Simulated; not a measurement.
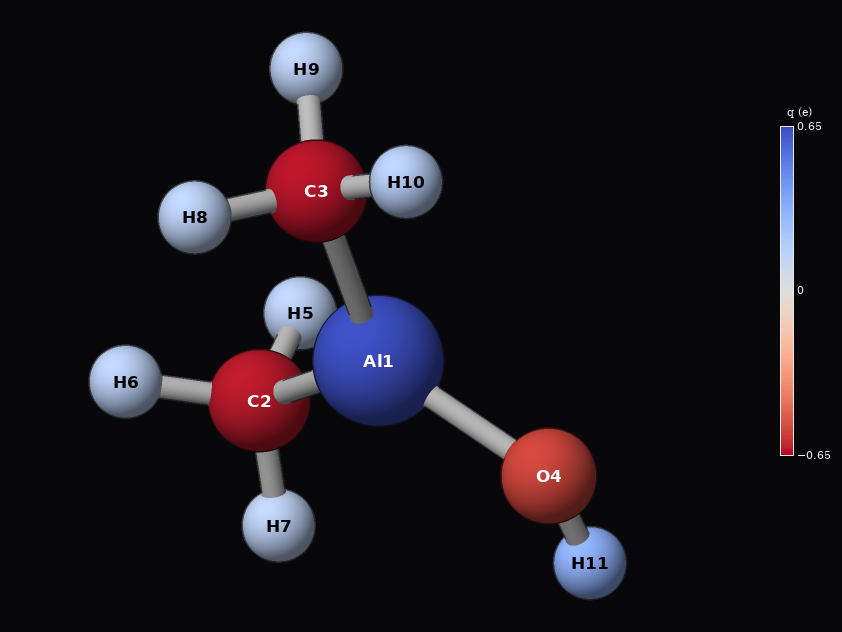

Atoms are coloured by their Mulliken charges. The computed structure is the end point of a PBE0-D4/def2-TZVP optimisation. Method: RKS PBE0-D4/def2-TZVP.

Give the Mulliken charges atom by atom.

```csv
atom,value (e)
Al1,0.64
C2,−0.62
C3,−0.62
O4,−0.55
H5,0.14
H6,0.14
H7,0.14
H8,0.14
H9,0.14
H10,0.15
H11,0.31
```

Mulliken values depend strongly on the basis set and can even reverse the polarity of a bond.

Cost: the PBE0-D4/def2-TZVP vibrational analysis behind this (11 atoms in its input) took 1.9 min (wall time) on 8 threads of Intel Xeon at 2.5 GHz. The host was shared, and the program was a development build.
